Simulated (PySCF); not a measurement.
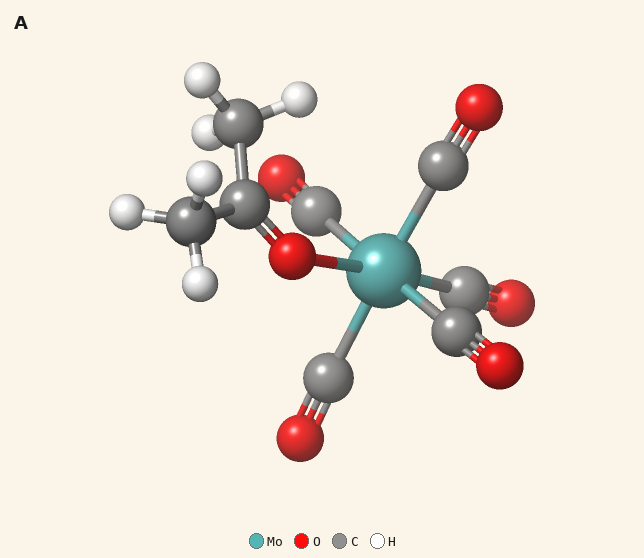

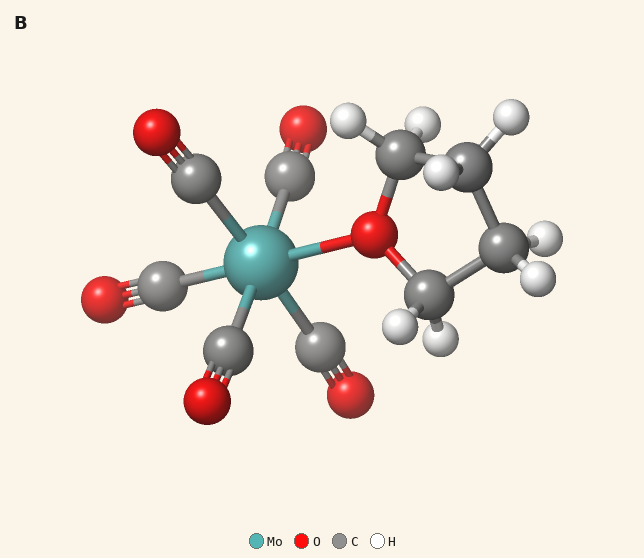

Two related species, optimised with PBE0-D3(BJ)/def2-SVP; properties computed with PySCF 2.14.0. Both: charge 0, singlet.

What are A and B?

Answer. A is Mo(OCMe2)(CO)5, B is Mo(THF)(CO)5.

Compare them. With CAM-B3LYP/def2-SVPD, core potentials on Mo: dipole moment (D), HOMO–LUMO gap (eV), HOMO energy (Kohn–Sham orbital) (eV), lowest vertical singlet excitation (eV), mean static polarisability (bohr³). With PBE0-D3(BJ)/def2-SVP: mean Mo–C length (Å), mean Mo–O length (Å).

```
                               quantity      A      B
                      dipole moment (D)   7.78   7.40
                     HOMO–LUMO gap (eV)   6.44   6.29
   HOMO energy (Kohn–Sham orbital) (eV)  −7.27  −7.22
lowest vertical singlet excitation (eV)   3.15   3.02
     mean static polarisability (bohr³)  169.6  172.7
                   mean Mo–C length (Å)  2.029  2.027
                   mean Mo–O length (Å)  2.246  2.270
```

Each is one conformer, and no frequency run is at hand to confirm it as a minimum.

Wall time of the runs with 21 to 24 atoms in the input: TDDFT CAM-B3LYP/def2-SVPD (2 runs), 2.2 to 2.8 min each; PBE0-D3(BJ)/def2-SVP geometry optimisation (2 runs), 4.8 to 12 min each. They ran on 2 threads of Intel Xeon 6975P-C. Each time covers all that its run computed. The hosts were shared, so the times are rough.
